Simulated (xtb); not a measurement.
# Run report: TiH3ClO3, molecular dynamics

- system: TiH3ClO3
- method: GFN2-xTB (xtb 6.7.1 later snapshot)

The geometry was optimised with GFN2-xTB.

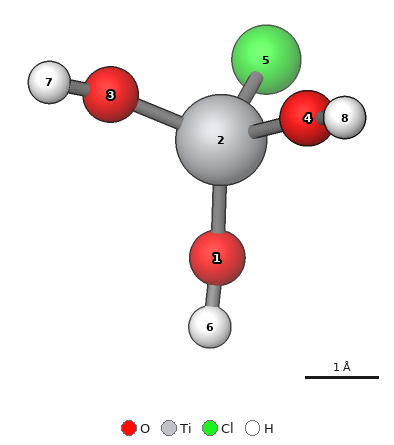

Figure 1. The starting structure (ball-and-stick view, seen at a tilt; atoms are numbered from 1 in the order of the input). Sticks mark near contacts. Bond lengths as drawn: Cl–Ti 2.14 Å, H–O 0.96 Å and O–Ti 1.70 Å.

Input file (struc.xyz):
```
8

O     -1.02947200     1.05657800     0.73528500
Ti     0.02312100     0.12854600    -0.21998100
O      1.59610200     0.03535700     0.41156200
O     -0.61831000    -1.38301900    -0.65069700
Cl     0.21579700     1.20793700    -2.06295600
H     -1.58347300     1.37792800     1.44756100
H      2.35524900    -0.14534500     0.96705100
H     -0.95900400    -2.27797100    -0.62782600
```

File xtb.inp:
```
$md
   temp=200
   time=0.2
   step=0.1
   dump=20
   hmass=1
   shake=0
   nvt=false
$end
```

Hardware: 1 thread of Arm Neoverse V2, 24 GiB of memory available, shared host.

Command:
```bash
xtb struc.xyz --input xtb.inp --uhf 0 --gfn2 --md | tee out.txt
```

Log:
```
* xtb version 6.7.1
   ID    Z sym.   atoms
    1    8 O      1, 3, 4
    2   22 Ti     2
    3   17 Cl     5
    4    1 H      6-8

           -------------------------------------------------
          |                Calculation Setup                |
           -------------------------------------------------

          program call               : xtb struc.xyz --input xtb.inp --uhf 0 --gfn2 --md
          coordinate file            : struc.xyz
          omp threads                :                     1

           -------------------------------------------------
          |                 G F N 2 - x T B                 |
           -------------------------------------------------

      * Hamiltonian:
        H0-scaling (s, p, d)           1.850000    2.230000    2.230000
        zeta-weighting                 0.500000
      * Dispersion:
        s8                             2.700000
        a1                             0.520000
        a2                             5.000000
        s9                             5.000000
      * Repulsion:
        kExp                           1.500000    1.000000
        rExp                           1.000000
      * Coulomb:
        alpha                          2.000000
        third order                    shell-resolved
        anisotropic                    true
        a3                             3.000000
        a5                             4.000000
        cn-shift                       1.200000
        cn-exp                         4.000000
        max-rad                        5.000000

          ...................................................
          :                      SETUP                      :
          :.................................................:
          :  # basis functions                  35          :
          :  # atomic orbitals                  33          :
          :  # shells                           15          :
          :  # electrons                        32          :
          :  max. iterations                   250          :
          :  Hamiltonian                  GFN2-xTB          :
          :  restarted?                      false          :
          :  GBSA solvation                  false          :
          :  PC potential                    false          :
          :  electronic temp.          300.0000000     K    :
          :  accuracy                    1.0000000          :
          :  -> integral cutoff          0.2500000E+02      :
          :  -> integral neglect         0.1000000E-07      :
          :  -> SCF convergence          0.1000000E-05 Eh   :
          :  -> wf. convergence          0.1000000E-03 e    :
          :  Broyden damping             0.4000000          :
          :  net charge                          0          :
          :  unpaired electrons                  0          :
          ...................................................

 iter      E             dE          RMSdq      gap      omega  full diag
   1    -20.0514754 -0.200515E+02  0.650E+00    3.79       0.0  T
   2    -20.1684850 -0.117010E+00  0.449E+00    4.97       1.0  T
   3    -20.1764937 -0.800869E-02  0.273E+00    4.55       1.0  T
   4    -20.1775081 -0.101443E-02  0.621E-01    4.18       1.0  T
   5    -20.1783160 -0.807927E-03  0.309E-01    4.27       1.0  T
   6    -20.1785074 -0.191323E-03  0.193E-01    4.25       1.0  T
   7    -20.1786166 -0.109279E-03  0.121E-01    4.27       1.0  T
   8    -20.1786292 -0.125803E-04  0.632E-02    4.23       1.0  T
   9    -20.1786383 -0.911408E-05  0.586E-02    4.23       1.0  T
  10    -20.1786426 -0.427264E-05  0.737E-03    4.23       4.8  T
  11    -20.1786426 -0.357305E-07  0.163E-03    4.23      21.7  T
  12    -20.1786426 -0.162853E-08  0.143E-04    4.23     246.5  T
  13    -20.1786426 -0.266951E-10  0.789E-05    4.23     448.3  T

   *** convergence criteria satisfied after 13 iterations ***

         #    Occupation            Energy/Eh            Energy/eV
      -------------------------------------------------------------
         1        2.0000           -1.0418204             -28.3494
       ...           ...                  ...                  ...
        10        2.0000           -0.4691560             -12.7664
        11        2.0000           -0.4542499             -12.3608
        12        2.0000           -0.4542469             -12.3607
        13        2.0000           -0.4420603             -12.0291
        14        2.0000           -0.4230034             -11.5105
        15        2.0000           -0.4062145             -11.0537
        16        2.0000           -0.4062136             -11.0536 (HOMO)
        17                         -0.2507063              -6.8221 (LUMO)
        18                         -0.2506997              -6.8219
        19                         -0.2237141              -6.0876
        20                         -0.1853988              -5.0450
        21                         -0.1853516              -5.0437
       ...                                ...                  ...
        33                          0.7446251              20.2623
      -------------------------------------------------------------
                  HL-Gap            0.1555074 Eh            4.2316 eV
             Fermi-level           -0.3284600 Eh           -8.9379 eV

 SCC (total)                   0 d,  0 h,  0 min,  0.005 sec
 SCC setup                      ...        0 min,  0.000 sec (  1.165%)
 Dispersion                     ...        0 min,  0.000 sec (  0.507%)
 classical contributions        ...        0 min,  0.000 sec (  0.111%)
 integral evaluation            ...        0 min,  0.001 sec ( 13.317%)
 iterations                     ...        0 min,  0.003 sec ( 61.821%)
 molecular gradient             ...        0 min,  0.001 sec ( 21.812%)
 printout                       ...        0 min,  0.000 sec (  1.078%)

         :::::::::::::::::::::::::::::::::::::::::::::::::::::
         ::                     SUMMARY                     ::
         :::::::::::::::::::::::::::::::::::::::::::::::::::::
         :: total energy             -20.069848504064 Eh    ::
         :: gradient norm              0.000025780969 Eh/a0 ::
         :: HOMO-LUMO gap              4.231571253014 eV    ::
         ::.................................................::
         :: SCC energy               -20.178635262317 Eh    ::
         :: -> isotropic ES            0.125827158981 Eh    ::
         :: -> anisotropic ES         -0.001847093685 Eh    ::
         :: -> anisotropic XC         -0.008760748234 Eh    ::
         :: -> dispersion             -0.004268784719 Eh    ::
         :: repulsion energy           0.108786758253 Eh    ::
         :: add. restraining           0.000000000000 Eh    ::
         :: total charge               0.000000000000 e     ::
         :::::::::::::::::::::::::::::::::::::::::::::::::::::

           -------------------------------------------------
          |                Property Printout                |
           -------------------------------------------------

    * Orbital Energies and Occupations

         #    Occupation            Energy/Eh            Energy/eV
      -------------------------------------------------------------
         1        2.0000           -1.0418204             -28.3494
       ...           ...                  ...                  ...
         4        2.0000           -0.6953665             -18.9219
         5        2.0000           -0.5924925             -16.1225
         6        2.0000           -0.5429629             -14.7748
         7        2.0000           -0.5429484             -14.7744
         8        2.0000           -0.4730223             -12.8716
         9        2.0000           -0.4691629             -12.7666
        10        2.0000           -0.4691560             -12.7664
        11        2.0000           -0.4542499             -12.3608
        12        2.0000           -0.4542469             -12.3607
        13        2.0000           -0.4420603             -12.0291
        14        2.0000           -0.4230034             -11.5105
        15        2.0000           -0.4062145             -11.0537
        16        2.0000           -0.4062136             -11.0536 (HOMO)
        17                         -0.2507063              -6.8221 (LUMO)
        18                         -0.2506997              -6.8219
        19                         -0.2237141              -6.0876
        20                         -0.1853988              -5.0450
        21                         -0.1853516              -5.0437
        22                         -0.0072657              -0.1977
        23                          0.0683526               1.8600
        24                          0.0683528               1.8600
        25                          0.0758721               2.0646
        26                          0.0758756               2.0647
        27                          0.0880690               2.3965
       ...                                ...                  ...
        33                          0.7446251              20.2623
      -------------------------------------------------------------
                  HL-Gap            0.1555074 Eh            4.2316 eV
             Fermi-level           -0.3284600 Eh           -8.9379 eV

     #   Z          covCN         q      C6AA      α(0)
     1   8          1.532    -0.599    25.230     6.776
     2  22          2.944     1.130   101.712    24.628
     3   8          1.532    -0.599    25.230     6.776
     4   8          1.532    -0.599    25.230     6.776
     5  17          0.760    -0.315   109.057    15.974
     6   1          0.807     0.327     0.644     1.261
     7   1          0.807     0.327     0.645     1.261
     8   1          0.807     0.327     0.645     1.261

 Mol. C6AA /au·bohr⁶  :       1360.214107
 Mol. C8AA /au·bohr⁸  :      59747.788576
 Mol. α(0) /au        :         64.711248

Wiberg/Mayer (AO) data.
largest (>0.10) Wiberg bond orders for each atom

 ---------------------------------------------------------------------------
     #   Z sym  total        # sym  WBO       # sym  WBO       # sym  WBO
 ---------------------------------------------------------------------------
     1   8      2.084 --     2      1.113     6      0.843
     2  22      4.512 --     1      1.113     3      1.113     4      1.113
                             5      1.038
     3   8      2.084 --     2      1.113     7      0.843
     4   8      2.084 --     2      1.113     8      0.843
     5  17      1.187 --     2      1.038
     6   1      0.893 --     1      0.843
     7   1      0.893 --     3      0.843
     8   1      0.893 --     4      0.843
 ---------------------------------------------------------------------------

Topologies differ in total number of bonds
Writing topology from bond orders to xtbtopo.mol

molecular dipole:
                 x           y           z       tot (Debye)
 q only:       -0.136      -0.761       1.301
   full:       -0.217      -1.212       2.071       6.123
molecular quadrupole (traceless):
                xx          xy          yy          xz          yz          zz
 q only:        3.284      -0.452       0.806       0.780       4.362      -4.090
  q+dip:        6.273      -0.866       1.540       1.490       8.336      -7.813
   full:        6.423      -0.887       1.577       1.525       8.536      -8.000

           -------------------------------------------------
          | TOTAL ENERGY              -20.069848504064 Eh   |
          | GRADIENT NORM               0.000025780969 Eh/α |
          | HOMO-LUMO GAP               4.231571253014 eV   |
           -------------------------------------------------
           -------------------------------------------------
          |               Molecular Dynamics                |
           -------------------------------------------------
 trajectories on xtb.trj or xtb.trj.<n>

 MD time /ps        :    0.20
 dt /fs             :    0.10
 SCC accuracy       :    2.00
 temperature /K     :  200.00
 max steps          :  2000
 block length (av.) :  5000
 dumpstep(trj) /fs  :   20.00   200
 dumpstep(coords)/fs: 1000.00 10000
 H atoms mass (amu) :     1
 # deg. of freedom  :    24
 SHAKE off
         time (ps)    <Epot>      Ekin   <T>   T     Etot       error
      0    0.00      0.00000   0.0323    0.    0.   -20.03755   -0.0000
    200    0.02    -19.96145   0.0158  551.  416.   -20.03958   -0.0006
    400    0.04    -20.00633   0.0093  424.  245.   -20.03990   -0.0003
    600    0.06    -20.02234   0.0100  407.  264.   -20.04038    0.0002
    800    0.08    -20.03000   0.0138  389.  363.   -20.04044    0.0002
   1000    0.10    -20.03504   0.0157  391.  412.   -20.04028    0.0001
   1200    0.12    -20.03900   0.0190  407.  501.   -20.04056    0.0003
   1400    0.14    -20.04174   0.0199  417.  523.   -20.04040    0.0002
   1600    0.16    -20.04329   0.0115  410.  302.   -20.03979   -0.0004
   1800    0.18    -20.04410   0.0131  395.  345.   -20.04003   -0.0002
 average properties
 Epot               :  -20.045441452313895
 Epot (accurate SCC):  -20.055419273380732
 Ekin               :   1.5231616908223299E-002
 Etot               :  -20.030209835405671
 T                  :   400.81406170806383
 normal exit of md()

------------------------------------------------------------------------
------------------------------------------------------------------------
 total:
 *  cpu-time:     0 d,  0 h,  0 min,  5.682 sec
 * ratio c/w:     1.000 speedup
 SCF:
 *  cpu-time:     0 d,  0 h,  0 min,  0.005 sec
 * ratio c/w:     1.000 speedup
 MD:
 *  cpu-time:     0 d,  0 h,  0 min,  5.672 sec
 * ratio c/w:     1.000 speedup
```

Standard error:
```
normal termination of xtb
```

Trajectory as extended XYZ (Å, eV, eV/Å), 10 frames, from step=0 to step=9:
```
8
Properties=species:S:1:pos:R:3 step=0 time_fs=0.0 energy=-546.12840
O    -1.0295    1.0566    0.7353
Ti    0.0231    0.1285   -0.2200
O     1.5961    0.0354    0.4116
O    -0.6183   -1.3830   -0.6507
Cl    0.2158    1.2079   -2.0630
H    -1.5835    1.3779    1.4476
H     2.3552   -0.1454    0.9670
H    -0.9590   -2.2780   -0.6278
8
Properties=species:S:1:pos:R:3 step=1 time_fs=20.0 energy=-545.73514
O    -1.0024    1.0844    0.8739
Ti   -0.0333    0.1474   -0.2469
O     1.5589    0.0950    0.3786
O    -0.5393   -1.4417   -0.5299
Cl    0.2762    1.2021   -2.0995
H    -1.6035    0.4934    1.4048
H     1.9608   -0.7231    0.5476
H    -1.0906   -1.9386   -1.2224
8
Properties=species:S:1:pos:R:3 step=2 time_fs=40.0 energy=-545.56740
O    -1.0094    0.9828    0.9362
Ti   -0.0733    0.2122   -0.2655
O     1.5740    0.0703    0.3746
O    -0.5326   -1.4911   -0.4680
Cl    0.3138    1.1872   -2.1272
H    -1.4797    0.5826    1.7421
H     1.9471   -0.7668    0.3613
H    -0.8593   -1.7467   -1.4261
8
Properties=species:S:1:pos:R:3 step=3 time_fs=60.0 energy=-545.59968
O    -1.0757    0.8513    0.9735
Ti   -0.0503    0.2371   -0.2403
O     1.5035    0.0125    0.3348
O    -0.5362   -1.3725   -0.4974
Cl    0.3200    1.1681   -2.1596
H    -1.1158    1.3167    1.8691
H     2.2230   -0.5386    0.5278
H    -0.5733   -2.0903   -1.2639
8
Properties=species:S:1:pos:R:3 step=4 time_fs=80.0 energy=-545.70362
O    -1.1404    0.8519    0.9846
Ti   -0.0213    0.2253   -0.2046
O     1.5803    0.0056    0.3413
O    -0.6065   -1.3007   -0.6483
Cl    0.2911    1.1465   -2.1658
H    -0.9255    1.5532    1.6349
H     2.3264   -0.2890    0.8947
H    -0.3012   -2.2934   -0.7550
8
Properties=species:S:1:pos:R:3 step=5 time_fs=100.0 energy=-545.75035
O    -1.0855    0.9408    0.8941
Ti    0.0209    0.1928   -0.1836
O     1.6444    0.0463    0.3841
O    -0.6831   -1.3216   -0.8198
Cl    0.2328    1.1317   -2.1185
H    -1.3221    1.4542    1.6421
H     2.2541   -0.0098    1.1898
H    -0.4612   -2.1374   -0.2324
8
Properties=species:S:1:pos:R:3 step=6 time_fs=120.0 energy=-545.84949
O    -0.9649    1.0517    0.7764
Ti    0.0569    0.1341   -0.2087
O     1.6035    0.0692    0.4467
O    -0.6479   -1.2954   -0.8091
Cl    0.1662    1.1411   -2.0443
H    -1.7840    1.0311    1.1879
H     2.2597    0.2681    1.1914
H    -1.2072   -2.0702   -0.5020
8
Properties=species:S:1:pos:R:3 step=7 time_fs=140.0 energy=-545.86814
O    -0.9344    1.1397    0.7011
Ti    0.0945    0.0701   -0.2389
O     1.6113    0.0783    0.5329
O    -0.6841   -1.3639   -0.6849
Cl    0.1163    1.2021   -2.0213
H    -1.8467    0.9843    0.6037
H     2.3503    0.3917    1.0742
H    -1.2961   -1.7064   -1.3315
8
Properties=species:S:1:pos:R:3 step=8 time_fs=160.0 energy=-545.62290
O    -0.9421    1.1137    0.5999
Ti    0.1351    0.0389   -0.2133
O     1.6360    0.0921    0.5615
O    -0.7933   -1.4566   -0.6110
Cl    0.0870    1.2759   -2.0464
H    -1.8095    1.4685    0.4263
H     2.3557    0.2532    1.1039
H    -0.7668   -1.4950   -1.5383
8
Properties=species:S:1:pos:R:3 step=9 time_fs=180.0 energy=-545.67377
O    -0.9801    1.0468    0.5527
Ti    0.1153    0.0366   -0.1921
O     1.6843    0.0712    0.5293
O    -0.7429   -1.3705   -0.5944
Cl    0.0832    1.2895   -2.0568
H    -1.5814    1.8179    0.4060
H     2.2317   -0.0187    1.2624
H    -0.7582   -1.9195   -1.3185
```

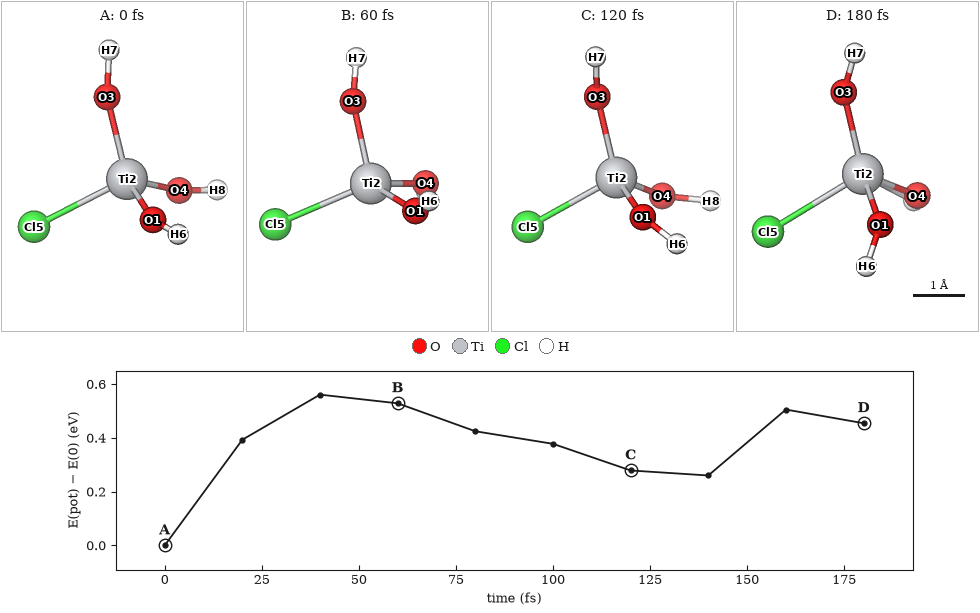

Figure 2. Frames of the molecular dynamics (ball-and-stick, seen at a tilt) above the curves, on which the letters mark them. The trajectory kept here has 10 frames over 180 fs. The potential energy ends 0.455 eV above its first value. After an unweighted best fit of the last frame on the first, the root-mean-square displacement is 0.40 Å.

Summary:

- outcome: finished
- trajectory: 10 frames kept, 180 fs
- electrons treated: 32
- potential energy (first step): −20.069849 hartree
- dispersion energy (first step): −0.004269 hartree
- basis functions (first step): 35
- wall time: 5.7 s
- peak memory: 0.075 GiB

Remarks:

So short a trajectory is not equilibrated.
